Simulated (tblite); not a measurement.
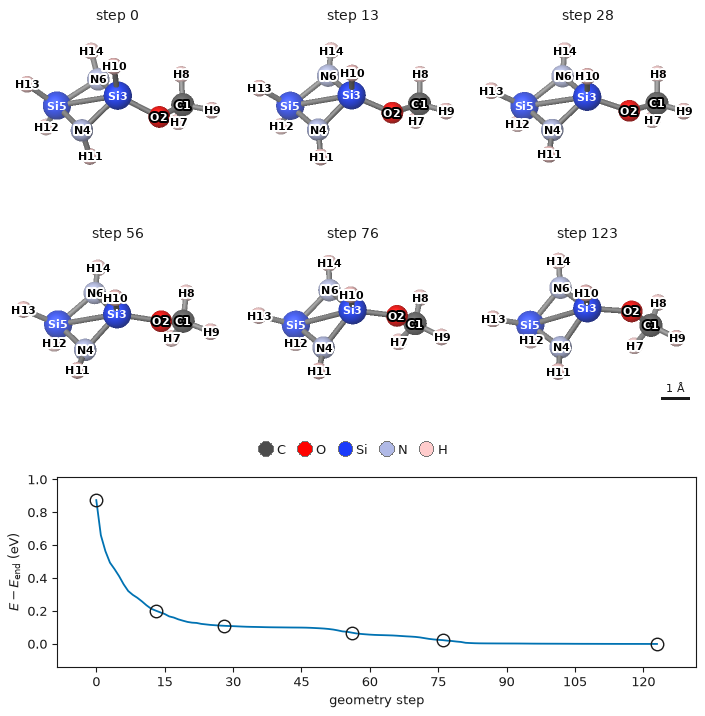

Frames of a relaxation of CH8N2OSi2, marked on the history of the run. Style: ball-and-stick. Shown face on.

The calculation used GFN2-xTB geometry optimisation, gas phase (tblite). 

**Describe the path.**

O2 moves most after the best rigid fit: 0.85 Å. By element the largest moves are O 0.85 Å, H 0.73 Å, N 0.60 Å, Si 0.23 Å, C 0.16 Å. Among the contacts that change: Si3–Si5 2.510 → 2.596 Å, O2–Si3 1.682 → 1.616 Å, Si3–N4 1.799 → 1.743 Å, N4–H11 1.051 → 1.003 Å. Among the angles between lasting bonds that change: Si5–N6–H14 108.1° → 130.6°, Si5–N4–H11 109.6° → 130.4°, O2–Si3–H10 116.6° → 100.3°. Among other motions, torsion angles change about O2–Si3 by about 85°, C1–O2 by about 60°. Over 123 geometry steps the energy falls by 0.875 eV. From step 0 to 13: H11 moves most (0.42 Å), energy −0.671 eV. From step 13 to 28: H11 moves most (0.38 Å), energy −0.093 eV. From step 28 to 56: H7 moves most (0.40 Å), energy −0.042 eV. From step 56 to 76: H7 moves most (0.34 Å), energy −0.046 eV. From step 76 to 123: H8 moves most (0.23 Å), energy −0.023 eV.
